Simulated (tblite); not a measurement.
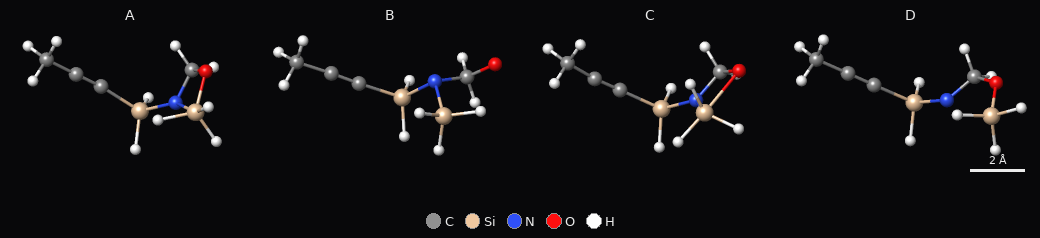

4 geometries from one relaxation of C₄H₁₀NOSi₂ (multiplicity 2), in shuffled order. A ball-and-stick model, seen from a free direction.

Method: GFN2-xTB geometry optimisation, gas phase in tblite 0.8.0. 

Order the frames from highest to lowest energy.

Answer. B, C, A, D. They are steps 0, 62, 129, 218, at +1.911 eV, +0.586 eV, +0.253 eV relative to the last. The energy falls by 1.911 eV in 218 geometry steps. The atom that moves furthest after the best rigid fit is an H atom (3.09 Å). By element the largest moves are H 3.09 Å, O 1.22 Å, Si 1.14 Å, N 0.96 Å, C 0.59 Å. Near-neighbour distances that change, for instance: Si–Si 2.913 → 4.502 Å, O–Si 3.030 → 1.634 Å, N–Si 1.808 → 2.861 Å, N–Si 1.795 → 1.694 Å. New bonds form, among them: O–Si (3.03 → 1.63 Å). Bonds break, among them: N–Si (1.81 → 2.86 Å). Among the angles between lasting bonds that change: Si–N–C 104.4° → 130.4°, N–Si–H 106.8° → 117.4°, N–Si–H 111.1° → 104.5°. Among other motions, groups turn about N–Si by about 50°. The run took 1.6 s on 1 thread of Arm Neoverse V2 (shared host).
